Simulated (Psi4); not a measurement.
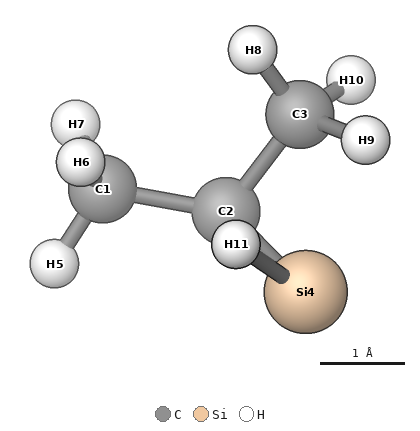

**Figure 1.** The input geometry (ball-and-stick view, seen at a tilt; atoms are numbered from 1 in the order of the input). Bond lengths as drawn: C–C 1.51 to 1.53 Å, C–H 1.09 to 1.15 Å, C–Si 1.90 Å and H–Si 1.53 Å.

# Single-point calculation of C3H7Si

The run: single-point calculation of C3H7Si, multiplicity 2. Method and program: HF/def2-SVP, UHF (Psi4 1.11).

The input (job.dat)
```
memory 1600 mb

molecule geom {
  0 2
  C     -0.253100     0.907000    -1.062800
  C      0.097600    -0.436300    -0.460200
  C      0.789900    -0.357500     0.904100
  Si    -1.169000    -1.505700     0.467600
  H     -0.840100     0.787500    -1.976500
  H     -0.850600     1.498900    -0.364400
  H      0.640200     1.486400    -1.322400
  H      0.750400     0.645900     1.325000
  H      0.284700    -1.010900     1.698600
  H      1.807500    -0.747500     0.908500
  H     -1.874800    -0.288600     1.067000
  units angstrom
  symmetry c1
}

set {
  basis def2-SVP
  reference uhf
}

result, w = energy("hf", return_wfn=True)
print_variables()
```

Machine: 1 thread of AMD EPYC 7571, 32 GiB of memory available, shared host.

Run as:
```bash
psi4 -n 1 job.dat job.out
```

Output
```
Psi4 1.11 release

   => Loading Basis Set <=

    Name: DEF2-SVP
    Role: ORBITAL
    Keyword: BASIS

         ---------------------------------------------------------
                                   SCF
                              UHF Reference
                        1 Threads,   1525 MiB Core
         ---------------------------------------------------------

  ==> Geometry <==

    Molecular point group: c1
    Full point group: C1

    Geometry (in Angstrom), charge = 0, multiplicity = 2:

       Center              X                  Y                   Z               Mass
    ------------   -----------------  -----------------  -----------------  -----------------
         C            0.101327299717     1.447268622365    -1.161368151292    12.000000000000
         C            0.452027299717     0.103968622365    -0.558768151292    12.000000000000
         C            1.144327299717     0.182768622365     0.805531848708    12.000000000000
         SI          -0.814572700283    -0.965431377635     0.369031848708    27.976926534650
         H           -0.485672700283     1.327768622365    -2.075068151292     1.007825032230
         H           -0.496172700283     2.039168622365    -0.462968151292     1.007825032230
         H            0.994627299717     2.026668622365    -1.420968151292     1.007825032230
         H            1.104827299717     1.186168622365     1.226431848708     1.007825032230
         H            0.639127299717    -0.470631377635     1.600031848708     1.007825032230
         H            2.161927299717    -0.207231377635     0.809931848708     1.007825032230
         H           -1.520372700283     0.251668622365     0.968431848708     1.007825032230

  Running in c1 symmetry.

  Rotational constants: A =      0.30624  B =      0.15619  C =      0.11555 [cm^-1]
  Rotational constants: A =   9180.69907  B =   4682.41667  C =   3464.04731 [MHz]
  Nuclear repulsion =  149.867476869150238

  Charge       = 0
  Multiplicity = 2
  Electrons    = 39
  Nalpha       = 20
  Nbeta        = 19

  ==> Algorithm <==

  SCF Algorithm Type is DF.
  DIIS enabled.
  MOM disabled.
  Fractional occupation disabled.
  Guess Type is SAD.
  Energy threshold   = 1.00e-06
  Density threshold  = 1.00e-06
  Integral threshold = 1.00e-12

  ==> Primary Basis <==

  Basis Set: DEF2-SVP
    Blend: DEF2-SVP
    Number of shells: 47
    Number of basis functions: 95
    Number of Cartesian functions: 99
    Spherical Harmonics?: true
    Max angular momentum: 2

   => Loading Basis Set <=

    Name: (DEF2-SVP AUX)
    Role: JKFIT
    Keyword: DF_BASIS_SCF

  ==> Integral Setup <==

  DFHelper Memory: AOs need 0.036 GiB; user supplied 1.118 GiB.
  SCF_SUBTYPE=INCORE selected. In-core MEM_DF algorithm will be used.
  Using in-core AOs.

  ==> MemDFJK: Density-Fitted J/K Matrices <==

    J tasked:                   Yes
    K tasked:                   Yes
    wK tasked:                   No
    Memory [MiB]:              1144
    Algorithm:                 Core
    Schwarz Cutoff:           1E-12
    Mask sparsity (%):       0.3102
    Fitting Condition:        1E-10

   => Auxiliary Basis Set <=

  Basis Set: (DEF2-SVP AUX)
    Blend: DEF2-UNIVERSAL-JKFIT
    Number of shells: 155
    Number of basis functions: 479
    Number of Cartesian functions: 562
    Spherical Harmonics?: true
    Max angular momentum: 4

  Minimum eigenvalue in the overlap matrix is 2.6833868909E-03.
  Reciprocal condition number of the overlap matrix is 4.2073375566E-04.
    Using symmetric orthogonalization.

  ==> Pre-Iterations <==

  SCF Guess: Superposition of Atomic Densities via on-the-fly atomic UHF (no occupation information).

   -------------------------
    Irrep   Nso     Nmo
   -------------------------
     A         95      95
   -------------------------
    Total      95      95
   -------------------------

  ==> Iterations <==

                           Total Energy        Delta E     RMS |[F,P]|

   @DF-UHF iter SAD:  -405.68197295039238   -4.05682e+02   0.00000e+00
   @DF-UHF iter   1:  -406.07963335028262   -3.97660e-01   4.99319e-03 ADIIS/DIIS
   @DF-UHF iter   2:  -406.20092338724453   -1.21290e-01   3.74094e-03 ADIIS/DIIS
   @DF-UHF iter   3:  -406.28010866363940   -7.91853e-02   8.09297e-04 ADIIS/DIIS
   @DF-UHF iter   4:  -406.29760759734222   -1.74989e-02   4.10085e-04 ADIIS/DIIS
   @DF-UHF iter   5:  -406.30285171955472   -5.24412e-03   2.14290e-04 ADIIS/DIIS
   @DF-UHF iter   6:  -406.30430415668849   -1.45244e-03   1.07706e-04 ADIIS/DIIS
   @DF-UHF iter   7:  -406.30469944558956   -3.95289e-04   5.48306e-05 DIIS
   @DF-UHF iter   8:  -406.30483086531416   -1.31420e-04   2.90220e-05 DIIS
   @DF-UHF iter   9:  -406.30487503559243   -4.41703e-05   2.07024e-05 DIIS
   @DF-UHF iter  10:  -406.30490023686377   -2.52013e-05   1.75753e-05 DIIS
   @DF-UHF iter  11:  -406.30492370776540   -2.34709e-05   1.58453e-05 DIIS
   @DF-UHF iter  12:  -406.30495498607002   -3.12783e-05   1.40007e-05 DIIS
   @DF-UHF iter  13:  -406.30500952495004   -5.45389e-05   1.00979e-05 DIIS
   @DF-UHF iter  14:  -406.30504071385565   -3.11889e-05   5.68008e-06 DIIS
   @DF-UHF iter  15:  -406.30504595330217   -5.23945e-06   2.86849e-06 DIIS
   @DF-UHF iter  16:  -406.30504716615962   -1.21286e-06   1.23294e-06 DIIS
   @DF-UHF iter  17:  -406.30504722914162   -6.29820e-08   5.87134e-07 DIIS
  Energy and wave function converged.

  ==> Post-Iterations <==

   @Spin Contamination Metric:   6.941388580E-02
   @S^2 Expected:                7.500000000E-01
   @S^2 Observed:                8.194138858E-01
   @S   Expected:                5.000000000E-01
   @S   Observed:                5.000000000E-01

    Orbital Energies [Eh]
    ---------------------

    Alpha Occupied:

       1A    -68.750236     2A    -11.265818     3A    -11.246235
       4A    -11.231855     5A     -6.120402     6A     -4.229592
       7A     -4.225205     8A     -4.223542     9A     -1.079464
      10A     -0.949378    11A     -0.790579    12A     -0.685139
      13A     -0.632956    14A     -0.578851    15A     -0.566721
      16A     -0.533897    17A     -0.514174    18A     -0.439930
      19A     -0.370162    20A     -0.313464

    Alpha Virtual:

      21A      0.076820    22A      0.166456    23A      0.189717
      24A      0.222774    25A      0.224088    26A      0.247652
      27A      0.265927    28A      0.272121    29A      0.282481
      30A      0.328146    31A      0.409241    32A      0.413231
      33A      0.528868    34A      0.548035    35A      0.567050
      36A      0.582089    37A      0.619013    38A      0.630372
      39A      0.649379    40A      0.680342    41A      0.725899
      42A      0.734139    43A      0.777558    44A      0.791345
      45A      0.834218    46A      0.861712    47A      0.866332
      48A      0.872549    49A      0.884502    50A      0.909447
      51A      0.917787    52A      0.925045    53A      0.934898
      54A      0.963817    55A      0.972829    56A      1.045010
      57A      1.119588    58A      1.142583    59A      1.169961
      60A      1.428599    61A      1.565044    62A      1.636550
      63A      1.683305    64A      1.782438    65A      1.808906
      66A      1.829215    67A      1.836644    68A      1.871314
      69A      1.880237    70A      1.993639    71A      2.004367
      72A      2.038477    73A      2.079932    74A      2.092141
      75A      2.130472    76A      2.139885    77A      2.233865
      78A      2.322101    79A      2.368756    80A      2.395543
      81A      2.427936    82A      2.464420    83A      2.472790
      84A      2.704335    85A      2.736053    86A      2.773084
      87A      2.867224    88A      2.882763    89A      2.906424
      90A      3.087920    91A      3.151811    92A      3.250563
      93A      3.275673    94A      3.299258    95A      3.347787

    Beta Occupied:

       1A    -68.750725     2A    -11.268771     3A    -11.233804
       4A    -11.217445     5A     -6.120930     6A     -4.229264
       7A     -4.226972     8A     -4.225205     9A     -1.049389
      10A     -0.947307    11A     -0.752019    12A     -0.666565
      13A     -0.608593    14A     -0.570084    15A     -0.554945
      16A     -0.524091    17A     -0.507243    18A     -0.404936
      19A     -0.310158

    Beta Virtual:

      20A      0.078136    21A      0.109640    22A      0.179398
      23A      0.191120    24A      0.224958    25A      0.227057
      26A      0.253987    27A      0.266432    28A      0.282782
      29A      0.289181    30A      0.340454    31A      0.420077
      32A      0.429752    33A      0.532796    34A      0.548093
      35A      0.569030    36A      0.584647    37A      0.629072
      38A      0.646886    39A      0.657221    40A      0.727023
      41A      0.734205    42A      0.775687    43A      0.786891
      44A      0.819876    45A      0.838444    46A      0.863225
      47A      0.872646    48A      0.885696    49A      0.892364
      50A      0.911881    51A      0.927228    52A      0.931114
      53A      0.940656    54A      0.980963    55A      0.989001
      56A      1.052295    57A      1.127390    58A      1.152001
      59A      1.177987    60A      1.438364    61A      1.568927
      62A      1.642639    63A      1.690753    64A      1.787045
      65A      1.812197    66A      1.835407    67A      1.853184
      68A      1.888004    69A      1.907496    70A      2.004112
      71A      2.021329    72A      2.041716    73A      2.081829
      74A      2.110981    75A      2.135869    76A      2.164817
      77A      2.235020    78A      2.337743    79A      2.381655
      80A      2.422378    81A      2.446505    82A      2.472602
      83A      2.490986    84A      2.706489    85A      2.745572
      86A      2.780279    87A      2.875027    88A      2.888316
      89A      2.921335    90A      3.093993    91A      3.158008
      92A      3.250970    93A      3.277925    94A      3.301479
      95A      3.348985

    Final Occupation by Irrep:
              A
    DOCC [    19 ]
    SOCC [     1 ]
    NA   [    20 ]
    NB   [    19 ]

  @DF-UHF Final Energy:  -406.30504722914162

   => Energetics <=

    Nuclear Repulsion Energy =            149.8674768691502379
    One-Electron Energy =                -855.4288708333185696
    Two-Electron Energy =                 299.2563467350267388
    Total Energy =                       -406.3050472291416213

  UHF NO Occupations:
  HONO-2 :   18  A 1.9969078
  HONO-1 :   19  A 1.9716220
  HONO-0 :   20  A 1.0000000
  LUNO+0 :   21  A 0.0283780
  LUNO+1 :   22  A 0.0030922
  LUNO+2 :   23  A 0.0016423
  LUNO+3 :   24  A 0.0007974

Computation Completed

Properties will be evaluated at   0.000000,   0.000000,   0.000000 [a0]

Properties computed using the SCF density matrix

 Multipole Moments:

 ------------------------------------------------------------------------------------
     Multipole            Electronic (a.u.)      Nuclear  (a.u.)        Total (a.u.)
 ------------------------------------------------------------------------------------

 L = 1.  Multiply by 2.5417464519 to convert [e a0] to [Debye]
 Dipole X            :         -1.8129078            2.2305660            0.4176582
 Dipole Y            :         -5.1281588            5.7477461            0.6195874
 Dipole Z            :         -0.4990985            0.6134847            0.1143862
 Magnitude           :                                                    0.7559174

 ------------------------------------------------------------------------------------

	total time  =          5 seconds =       0.08 minutes

  Variable Map:
  ----------------------------------------------------------------------------
  "CURRENT ENERGY"           =>    -406.305047229142
  "CURRENT REFERENCE ENERGY" =>    -406.305047229142
  "DD SOLVATION ENERGY"      =>       0.000000000000
  "HF KINETIC ENERGY"        =>     405.629792019992
  "HF POTENTIAL ENERGY"      =>    -811.934839249134
  "HF TOTAL ENERGY"          =>    -406.305047229142
  "HF VIRIAL RATIO"          =>       2.001664708122
  "NUCLEAR REPULSION ENERGY" =>     149.867476869150
  "ONE-ELECTRON ENERGY"      =>    -855.428870833319
  "PCM POLARIZATION ENERGY"  =>       0.000000000000
  "PE ENERGY"                =>       0.000000000000
  "SCF ITERATION ENERGY"     =>    -406.305047229142
  "SCF ITERATIONS"           =>      17.000000000000
  "SCF TOTAL ENERGY"         =>    -406.305047229142
  "TWO-ELECTRON ENERGY"      =>     299.256346735027

  Array Variable Map:
  ----------------------------------------------------------------------------
  "CURRENT DIPOLE"           =>       0.417658184618 ... 0.114386168228 1 by 3
  "SCF DIPOLE"               =>       0.417658184618 ... 0.114386168228 1 by 3
  "SCF TOTAL ENERGIES"       =>    -405.681972950392 ... -406.305047229142 1 by 18

    Psi4 run time: 0:00:04.97
```

Results in brief

- outcome: converged
- total energy: −406.305047 hartree
- basis functions: 95
- ⟨S²⟩: 0.819
- dipole moment: 1.92 D
- wall time: 7.2 s
- peak memory: 0.21 GiB
